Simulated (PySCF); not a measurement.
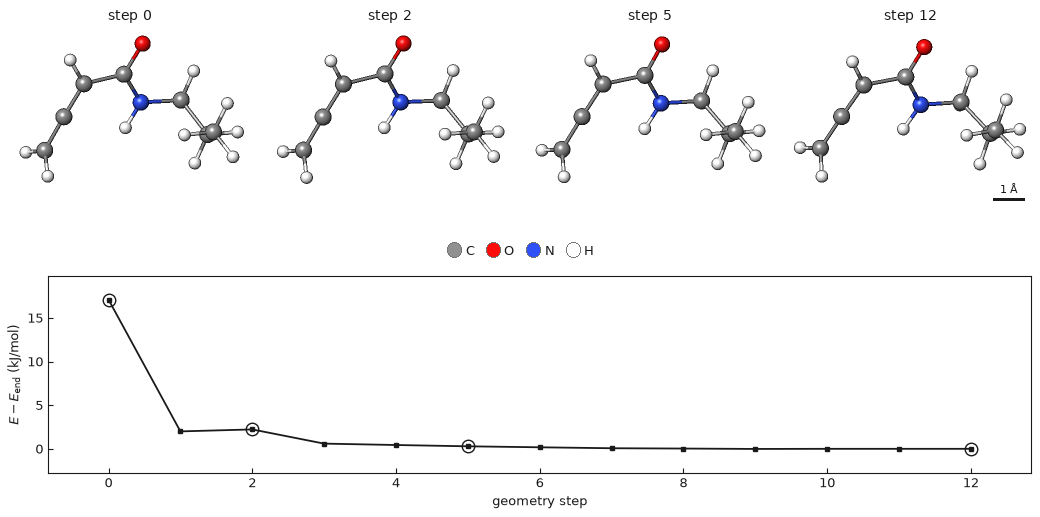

Frames of a relaxation of C7H11NO, marked on the history of the run. A ball-and-stick model, seen face on.

The start comes from GFN2-xTB. Its atoms were then displaced at random by about 0.01 Å.

Computed with PBE0-D3(BJ)/def2-SVP geometry optimisation, gas phase in PySCF 2.14.0, density-fitted response routines. 

Question: Describe the path.

Answer: Over 12 geometry steps the energy falls by 17.1 kJ/mol. An H atom moves most after the best rigid fit: 0.25 Å. By element the largest moves are H 0.25 Å, C 0.16 Å, O 0.15 Å, N 0.08 Å. Near-neighbour distances that change, for instance: C–C 1.447 → 1.499 Å, C–H 1.050 → 1.096 Å, C–H 1.073 → 1.105 Å, H–N 0.996 → 1.013 Å. Bond angles that change, for instance: O–C–N 120.9° → 123.9°, C–C–O 123.3° → 120.4°, C–C–H 118.7° → 121.2°. The run took 6 min on 1 thread of Arm Neoverse N1, on a shared host. From step 0 to 2: an H atom moves most (0.09 Å), energy −14.9 kJ/mol. From step 2 to 5: an H atom moves most (0.09 Å), energy −1.93 kJ/mol. From step 5 to 12: O and H atoms move most (0.13 Å), energy −0.29 kJ/mol.

```
step  E − E(0), kJ/mol
   0              0.00
   1            -15.09
   2            -14.87
   3            -16.49
   4            -16.65
   5            -16.80
   6            -16.92
   7            -17.02
   8            -17.06
   9            -17.10
  10            -17.09
  11            -17.09
  12            -17.09
```
